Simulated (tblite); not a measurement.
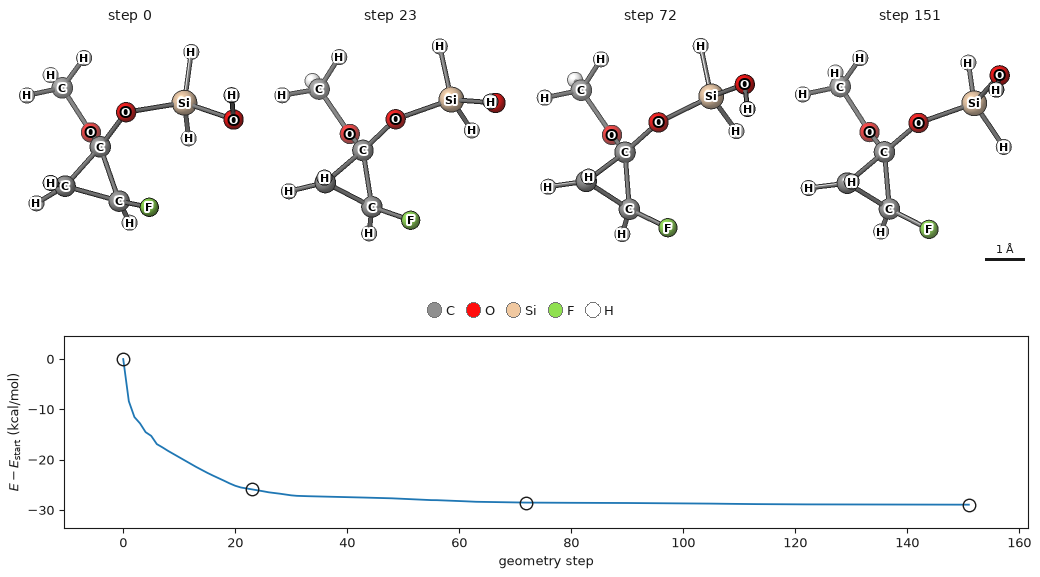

Frames of a relaxation of C4H9FO3Si, marked on the history of the run. The picture is a ball-and-stick view, seen at a tilt.

Theory: GFN2-xTB geometry optimisation, gas phase in tblite. 

### Describe the path.

The energy falls by 28.9 kcal/mol in 151 geometry steps. The largest move after the best rigid fit is that of an O atom, 1.23 Å. Largest moves by element: O 1.23 Å, H 1.15 Å, F 0.94 Å, C 0.46 Å, Si 0.26 Å. Among the contacts that change: O–Si 1.725 → 1.615 Å, O–Si 1.709 → 1.645 Å, C–H 1.120 → 1.079 Å, C–H 1.134 → 1.094 Å. Among the angles between lasting bonds that change: C–O–Si 107.2° → 125.4°, Si–O–H 105.4° → 120.6°, H–Si–H 105.4° → 114.0°. Groups turn about O–Si by about 100°, O–Si by about 50°. From step 0 to 23: an H atom moves most (0.65 Å), energy −25.9 kcal/mol. From step 23 to 72: an O atom moves most (0.58 Å), energy −2.63 kcal/mol. From step 72 to 151: an H atom moves most (0.65 Å), energy −0.41 kcal/mol.

```tsv
step	E − E(0), kcal/mol
0	0.00
1	-8.37
2	-11.52
3	-12.78
4	-14.52
5	-15.26
6	-16.89
7	-17.54
8	-18.24
9	-18.87
10	-19.52
17	-23.64
25	-26.26
32	-27.21
40	-27.44
47	-27.61
55	-28.02
62	-28.30
69	-28.48
77	-28.54
84	-28.56
92	-28.60
99	-28.65
106	-28.73
114	-28.82
121	-28.86
129	-28.88
136	-28.90
144	-28.92
151	-28.92
```

Time and hardware: the GFN2-xTB geometry optimisation behind this (18 atoms in its input) took 1.3 s on one thread of Arm Neoverse V1, with a peak memory of 0.18 GiB. The host was shared with other jobs, which can slow a run.
